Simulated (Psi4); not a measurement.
# C2H2F2 (charge +1): excited-state calculation

- system: C2H2F2, charge +1, multiplicity 2
- method: CIS/6-31G*, UHF (Psi4 1.11)

The atoms were displaced at random from an optimised geometry.

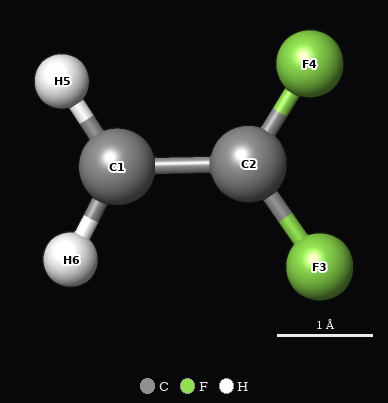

**Figure 1.** The input geometry (ball-and-stick view, seen on its broad side; atoms are numbered from 1 in the order of the input).

**Input file (input.inp)**
```python
memory 1.6 GB

molecule {
  1 2
  C     -0.284253     0.635836    -0.259852
  C      0.290356    -0.529567     0.222106
  F     -0.410964    -1.544936     0.681354
  F      1.519195    -0.714595     0.249910
  H      0.314747     1.445640    -0.627221
  H     -1.378576     0.717565    -0.244019
  units angstrom
  symmetry c1
}

set {
  basis 6-31G*
  reference uhf
  scf_type pk
  save_jk true
}

from psi4.driver.procrouting.response.scf_response import tdscf_excitations
result, w = energy('scf', return_wfn=True)
states = tdscf_excitations(w, states=10, tda=True)
```

Run on 1 thread of INTEL XEON PLATINUM @ 2.30GHz (Emerald Rapids), 24 GiB of memory available, shared host.

Run as:
```bash
psi4 -i input.inp -o input.out -n 1
```

**Log**
```
Psi4 1.11 release

   => Loading Basis Set <=

    Name: 6-31G*
    Role: ORBITAL
    Keyword: BASIS

         ---------------------------------------------------------
                                   SCF
                              UHF Reference
                        1 Threads,   1525 MiB Core
         ---------------------------------------------------------

  ==> Geometry <==

    Molecular point group: c1
    Full point group: C1

    Geometry (in Angstrom), charge = 1, multiplicity = 2:

       Center              X                  Y                   Z               Mass
    ------------   -----------------  -----------------  -----------------  -----------------
         C           -0.597562361495     1.252467870950    -0.515450993768    12.000000000000
         C           -0.022953361495     0.087064870950    -0.033492993768    12.000000000000
         F           -0.724273361495    -0.928304129050     0.425755006232    18.998403162730
         F            1.205885638505    -0.097963129050    -0.005688993768    18.998403162730
         H            0.001437638505     2.062271870950    -0.882819993768     1.007825032230
         H           -1.691885361495     1.334196870950    -0.499617993768     1.007825032230

  Running in c1 symmetry.

  Rotational constants: A =      0.37609  B =      0.34279  C =      0.17933 [cm^-1]
  Rotational constants: A =  11274.83590  B =  10276.49665  C =   5376.29039 [MHz]
  Nuclear repulsion =  118.410902819501331

  Charge       = 1
  Multiplicity = 2
  Electrons    = 31
  Nalpha       = 16
  Nbeta        = 15

  ==> Algorithm <==

  SCF Algorithm Type is PK.
  DIIS enabled.
  MOM disabled.
  Fractional occupation disabled.
  Guess Type is SAD.
  Energy threshold   = 1.00e-06
  Density threshold  = 1.00e-06
  Integral threshold = 1.00e-12

  ==> Primary Basis <==

  Basis Set: 6-31G*
    Blend: 6-31G*
    Number of shells: 28
    Number of basis functions: 64
    Number of Cartesian functions: 64
    Spherical Harmonics?: false
    Max angular momentum: 2

  ==> Integral Setup <==

  Using in-core PK algorithm.
   Calculation information:
      Number of atoms:                   6
      Number of AO shells:              28
      Number of primitives:             68
      Number of atomic orbitals:        64
      Number of basis functions:        64

      Integral cutoff                 1.00e-12
      Number of threads:                 1

  Performing in-core PK
  Using 4328480 doubles for integral storage.
  We computed 80475 shell quartets total.
  Whereas there are 82621 unique shell quartets.

  ==> DiskJK: Disk-Based J/K Matrices <==

    J tasked:                  Yes
    K tasked:                  Yes
    wK tasked:                  No
    Memory [MiB]:             1144
    Schwarz Cutoff:          1E-12

  Minimum eigenvalue in the overlap matrix is 3.0375621130E-03.
  Reciprocal condition number of the overlap matrix is 4.8579669994E-04.
    Using symmetric orthogonalization.

  ==> Pre-Iterations <==

  SCF Guess: Superposition of Atomic Densities via on-the-fly atomic UHF (no occupation information).

   -------------------------
    Irrep   Nso     Nmo
   -------------------------
     A         64      64
   -------------------------
    Total      64      64
   -------------------------

  ==> Iterations <==

                        Total Energy        Delta E     RMS |[F,P]|

   @UHF iter SAD:  -275.12043730996993   -2.75120e+02   0.00000e+00
   @UHF iter   1:  -275.30763082072804   -1.87194e-01   7.26960e-03 ADIIS/DIIS
   @UHF iter   2:  -275.38999632616935   -8.23655e-02   3.62323e-03 ADIIS/DIIS
   @UHF iter   3:  -275.40981281415714   -1.98165e-02   8.71369e-04 ADIIS/DIIS
   @UHF iter   4:  -275.41132816230549   -1.51535e-03   2.47225e-04 ADIIS/DIIS
   @UHF iter   5:  -275.41158964011800   -2.61478e-04   8.69800e-05 DIIS
   @UHF iter   6:  -275.41163878828945   -4.91482e-05   3.95382e-05 DIIS
   @UHF iter   7:  -275.41164817764582   -9.38936e-06   1.88351e-05 DIIS
   @UHF iter   8:  -275.41165050031856   -2.32267e-06   8.38922e-06 DIIS
   @UHF iter   9:  -275.41165095845349   -4.58135e-07   3.56238e-06 DIIS
   @UHF iter  10:  -275.41165105089755   -9.24441e-08   1.21982e-06 DIIS
   @UHF iter  11:  -275.41165106612016   -1.52226e-08   5.36791e-07 DIIS
  Energy and wave function converged.

  ==> Post-Iterations <==

   @Spin Contamination Metric:   5.464503731E-03
   @S^2 Expected:                7.500000000E-01
   @S^2 Observed:                7.554645037E-01
   @S   Expected:                5.000000000E-01
   @S   Observed:                5.000000000E-01

    Orbital Energies [Eh]
    ---------------------

    Alpha Occupied:

       1A    -26.676505     2A    -26.649377     3A    -11.803105
       4A    -11.592732     5A     -2.037553     6A     -1.943842
       7A     -1.404791     8A     -1.197599     9A     -1.113081
      10A     -1.079131    11A     -1.059860    12A     -0.976949
      13A     -0.959541    14A     -0.930578    15A     -0.895805
      16A     -0.735701

    Alpha Virtual:

      17A     -0.153542    18A      0.022295    19A      0.025686
      20A      0.087020    21A      0.185407    22A      0.190528
      23A      0.410404    24A      0.438886    25A      0.493457
      26A      0.504831    27A      0.515835    28A      0.536518
      29A      0.769066    30A      0.877308    31A      0.886380
      32A      0.930152    33A      1.087390    34A      1.176817
      35A      1.201380    36A      1.239233    37A      1.366812
      38A      1.371093    39A      1.385071    40A      1.400263
      41A      1.602473    42A      1.616299    43A      1.704316
      44A      1.778248    45A      1.785833    46A      1.846132
      47A      1.957122    48A      1.976052    49A      1.990110
      50A      2.048605    51A      2.051573    52A      2.168103
      53A      2.189922    54A      2.426630    55A      2.550316
      56A      2.616511    57A      2.837088    58A      3.069214
      59A      3.164935    60A      3.200051    61A      4.113245
      62A      4.332124    63A      4.743412    64A      5.289723

    Beta Occupied:

       1A    -26.672660     2A    -26.646627     3A    -11.798838
       4A    -11.576856     5A     -2.028601     6A     -1.936526
       7A     -1.338250     8A     -1.184142     9A     -1.108882
      10A     -1.044441    11A     -1.038835    12A     -0.956469
      13A     -0.944005    14A     -0.919861    15A     -0.885361

    Beta Virtual:

      16A     -0.277031    17A     -0.038965    18A      0.031159
      19A      0.038771    20A      0.103971    21A      0.192073
      22A      0.204416    23A      0.442629    24A      0.458349
      25A      0.501633    26A      0.521044    27A      0.562945
      28A      0.588413    29A      0.779397    30A      0.882646
      31A      0.893663    32A      0.947917    33A      1.091013
      34A      1.200923    35A      1.240902    36A      1.245042
      37A      1.372720    38A      1.382592    39A      1.389987
      40A      1.415033    41A      1.632677    42A      1.664436
      43A      1.713285    44A      1.787746    45A      1.790603
      46A      1.849109    47A      1.962476    48A      1.982754
      49A      2.023001    50A      2.049941    51A      2.080479
      52A      2.173686    53A      2.205405    54A      2.447582
      55A      2.568238    56A      2.631266    57A      2.842545
      58A      3.072801    59A      3.168188    60A      3.202580
      61A      4.128006    62A      4.343565    63A      4.749512
      64A      5.292128

    Final Occupation by Irrep:
              A
    DOCC [    15 ]
    SOCC [     1 ]
    NA   [    16 ]
    NB   [    15 ]

  @UHF Final Energy:  -275.41165106612016

   => Energetics <=

    Nuclear Repulsion Energy =            118.4109028195013309
    One-Electron Energy =                -606.5086743274840728
    Two-Electron Energy =                 212.6861204418626414
    Total Energy =                       -275.4116510661201573

  UHF NO Occupations:
  HONO-2 :   14  A 1.9995169
  HONO-1 :   15  A 1.9983888
  HONO-0 :   16  A 1.0000000
  LUNO+0 :   17  A 0.0016112
  LUNO+1 :   18  A 0.0004831
  LUNO+2 :   19  A 0.0002631
  LUNO+3 :   20  A 0.0002435

Computation Completed

Properties will be evaluated at   0.000000,   0.000000,   0.000000 [a0]

Properties computed using the SCF density matrix

 Multipole Moments:

 ------------------------------------------------------------------------------------
     Multipole            Electronic (a.u.)      Nuclear  (a.u.)        Total (a.u.)
 ------------------------------------------------------------------------------------

 L = 1.  Multiply by 2.5417464519 to convert [e a0] to [Debye]
 Dipole X            :          1.4285504           -2.0390741           -0.6105237
 Dipole Y            :         -2.6436077            4.1522194            1.5086117
 Dipole Z            :          1.0767756           -1.6922645           -0.6154888
 Magnitude           :                                                    1.7399641

 ------------------------------------------------------------------------------------

	total time  =          1 seconds =       0.02 minutes

******************************************************************************************
**********                               WARNING                                **********
**********       The names of excited state variables changed between 1.5       **********
**********     and 1.6. For a quick solution, remove the symmetry specifier     **********
**********   from the variable name. For full details, see 'Notes on Psivars'   **********
**********                        in the documentation.                         **********
******************************************************************************************

         ---------------------------------------------------------
                         TDSCF excitation energies
         ---------------------------------------------------------

  ==> Options <==

     Residual threshold  : 1.0000e-04
     Initial guess       : denominators
     Reference           : UHF
     Solver type         : TDA (Davidson)

  ==> Requested Excitations <==

      10 singlet states with A symmetry

  ==> Seeking the lowest 10 singlet states with A symmetry

                         Generalized Davidson Solver

  ==> Options <==

    Max number of iterations        = 60
    Eigenvector tolerance           = 1.0000e-04
    Max number of expansion vectors = 2000

  => Iterations <=
                           Max[D[value]]     Max[|R|]   # vectors
  DavidsonSolver iter   1:   4.60334e-01  1.81925e-01     40
  DavidsonSolver iter   2:   3.67400e-02  7.83549e-02     50
  DavidsonSolver iter   3:   4.69627e-03  1.58206e-02     60
  DavidsonSolver iter   4:   3.03195e-04  6.68913e-03     70
  DavidsonSolver iter   5:   5.29652e-05  2.57736e-03     80
  DavidsonSolver iter   6:   4.15386e-06  9.22707e-04     89
  DavidsonSolver iter   7:   5.14860e-07  3.66906e-04     97
  DavidsonSolver iter   8:   6.87958e-08  9.76283e-05    101      Converged

******************************************************************************************
**********                               WARNING                                **********
**********  Length-gauge rotatory strengths are **NOT** gauge-origin invariant  **********
******************************************************************************************

                                    Excitation Energy         Total Energy        Oscillator Strength             Rotatory Strength
     #   Sym: GS->ES (Trans)        au              eV              au          au (length)    au (velocity)    au (length)    au (velocity)
    ---- -------------------- --------------- --------------- --------------- --------------- --------------- --------------- ---------------
     1        A->A (1 A)       0.22350         6.08180        -275.18815       0.0000          0.0000         -0.0001          0.0001
     2        A->A (1 A)       0.25066         6.82089        -275.16099       0.0015          0.0015          0.0051          0.0031
     3        A->A (1 A)       0.25184         6.85299        -275.15981       0.2181          0.0821         -0.0054         -0.0033
     4        A->A (1 A)       0.33972         9.24435        -275.07193       0.0000          0.0000          0.0002          0.0000
     5        A->A (1 A)       0.34458         9.37647        -275.06707       0.0281          0.0013          0.0001          0.0000
     6        A->A (1 A)       0.38322         10.42792       -275.02843       0.0010          0.0027          0.0001         -0.0000
     7        A->A (1 A)       0.39721         10.80872       -275.01444       0.0160          0.0021         -0.0006         -0.0001
     8        A->A (1 A)       0.40604         11.04890       -275.00561       0.0011          0.0000          0.0003          0.0005
     9        A->A (1 A)       0.41326         11.24547       -274.99839       0.0302          0.0097          0.0003          0.0002
     10       A->A (1 A)       0.42219         11.48850       -274.98946       0.0003          0.0007         -0.0009         -0.0008

Contributing excitations
Only contributions with abs(coeff) > 1.00e-01 will be printed:

Excited State    1 (1 A):   0.22350 au   203.86 nm f = 0.0000
Alpha orbitals:
  Sums of squares: Xssq =  5.663830e-03
Beta orbitals:
  Sums of squares: Xssq =  9.943362e-01
     14a (b) ->  16a (b)    0.101875 ( 1.038%)
     15a (b) ->  16a (b)    0.936729 (87.746%)
     15a (b) ->  17a (b)   -0.264072 ( 6.973%)

Excited State    2 (1 A):   0.25066 au   181.77 nm f = 0.0015
Alpha orbitals:
  Sums of squares: Xssq =  9.952820e-03
Beta orbitals:
  Sums of squares: Xssq =  9.900472e-01
      7a (b) ->  16a (b)   -0.120800 ( 1.459%)
     10a (b) ->  16a (b)    0.172638 ( 2.980%)
     10a (b) ->  17a (b)   -0.140670 ( 1.979%)
     12a (b) ->  16a (b)    0.107276 ( 1.151%)
     14a (b) ->  16a (b)    0.940951 (88.539%)

Excited State    3 (1 A):   0.25184 au   180.92 nm f = 0.2181
Alpha orbitals:
  Sums of squares: Xssq =  9.707233e-01
     16a (a) ->  17a (a)   -0.976793 (95.413%)
Beta orbitals:
  Sums of squares: Xssq =  2.927673e-02

Excited State    4 (1 A):   0.33972 au   134.12 nm f = 0.0000
Alpha orbitals:
  Sums of squares: Xssq =  3.433330e-03
Beta orbitals:
  Sums of squares: Xssq =  9.965667e-01
     12a (b) ->  16a (b)   -0.917007 (84.090%)
     12a (b) ->  17a (b)   -0.308195 ( 9.498%)
     15a (b) ->  16a (b)   -0.126849 ( 1.609%)
     15a (b) ->  17a (b)   -0.137087 ( 1.879%)

Excited State    5 (1 A):   0.34458 au   132.23 nm f = 0.0281
Alpha orbitals:
  Sums of squares: Xssq =  6.577303e-02
     12a (a) ->  17a (a)   -0.217023 ( 4.710%)
Beta orbitals:
  Sums of squares: Xssq =  9.342270e-01
     13a (b) ->  16a (b)    0.911817 (83.141%)
     13a (b) ->  17a (b)    0.299377 ( 8.963%)

Excited State    6 (1 A):   0.38322 au   118.90 nm f = 0.0010
Alpha orbitals:
  Sums of squares: Xssq =  5.327815e-01
     11a (a) ->  17a (a)    0.114188 ( 1.304%)
     14a (a) ->  17a (a)    0.676361 (45.746%)
     15a (a) ->  17a (a)    0.183021 ( 3.350%)
Beta orbitals:
  Sums of squares: Xssq =  4.672185e-01
     10a (b) ->  16a (b)    0.545460 (29.753%)
     14a (b) ->  17a (b)   -0.365409 (13.352%)

Excited State    7 (1 A):   0.39721 au   114.71 nm f = 0.0160
Alpha orbitals:
  Sums of squares: Xssq =  5.297794e-01
      7a (a) ->  17a (a)   -0.112222 ( 1.259%)
     14a (a) ->  17a (a)    0.525899 (27.657%)
     15a (a) ->  17a (a)    0.360158 (12.971%)
     16a (a) ->  18a (a)    0.261076 ( 6.816%)
     16a (a) ->  20a (a)    0.132363 ( 1.752%)
Beta orbitals:
  Sums of squares: Xssq =  4.702206e-01
     10a (b) ->  16a (b)   -0.596076 (35.531%)
     14a (b) ->  16a (b)    0.144183 ( 2.079%)
     14a (b) ->  17a (b)    0.274441 ( 7.532%)

Excited State    8 (1 A):   0.40604 au   112.21 nm f = 0.0011
Alpha orbitals:
  Sums of squares: Xssq =  9.760740e-01
     14a (a) ->  17a (a)   -0.319053 (10.179%)
     15a (a) ->  17a (a)    0.887390 (78.746%)
     16a (a) ->  18a (a)   -0.215172 ( 4.630%)
     16a (a) ->  19a (a)    0.104357 ( 1.089%)
Beta orbitals:
  Sums of squares: Xssq =  2.392599e-02
     10a (b) ->  16a (b)    0.102958 ( 1.060%)

Excited State    9 (1 A):   0.41326 au   110.25 nm f = 0.0302
Alpha orbitals:
  Sums of squares: Xssq =  8.866151e-02
     10a (a) ->  17a (a)   -0.257898 ( 6.651%)
Beta orbitals:
  Sums of squares: Xssq =  9.113385e-01
     11a (b) ->  16a (b)    0.893222 (79.784%)
     11a (b) ->  17a (b)    0.314612 ( 9.898%)

Excited State   10 (1 A):   0.42219 au   107.92 nm f = 0.0003
Alpha orbitals:
  Sums of squares: Xssq =  9.571179e-01
     14a (a) ->  17a (a)    0.234827 ( 5.514%)
     15a (a) ->  17a (a)   -0.138724 ( 1.924%)
     16a (a) ->  18a (a)   -0.653430 (42.697%)
     16a (a) ->  19a (a)    0.623290 (38.849%)
     16a (a) ->  20a (a)   -0.104878 ( 1.100%)
     16a (a) ->  21a (a)    0.153496 ( 2.356%)
Beta orbitals:
  Sums of squares: Xssq =  4.288214e-02
      9a (b) ->  16a (b)   -0.106581 ( 1.136%)
     10a (b) ->  16a (b)   -0.127154 ( 1.617%)

******************************************************************************************
**********                               WARNING                                **********
**********       The names of excited state variables changed between 1.5       **********
**********     and 1.6. For a quick solution, remove the symmetry specifier     **********
**********   from the variable name. For full details, see 'Notes on Psivars'   **********
**********                        in the documentation.                         **********
******************************************************************************************

    Psi4 run time: 0:00:03.76
```

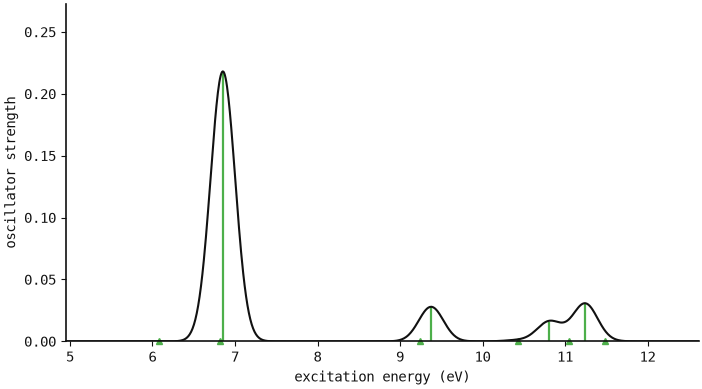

**Figure 2.** Computed excitations as sticks (degenerate states added up, dark ones marked on the axis), with a Gaussian envelope of 0.35 eV full width at half maximum, scaled to the tallest. Of the 10 states the lowest lies at 6.08 eV (f = 0.000); the strongest line is at 6.85 eV, or 181 nm (f = 0.218).

**Summary**

```json
{"quantity": "outcome", "value": "converged"}
{"quantity": "total energy", "value": "−275.411651 hartree"}
{"quantity": "basis functions", "value": "64"}
{"quantity": "⟨S²⟩", "value": "0.755"}
{"quantity": "lowest excitation", "value": "6.08 eV"}
{"quantity": "wall time", "value": "4.5 s"}
{"quantity": "peak memory", "value": "0.24 GiB"}
```
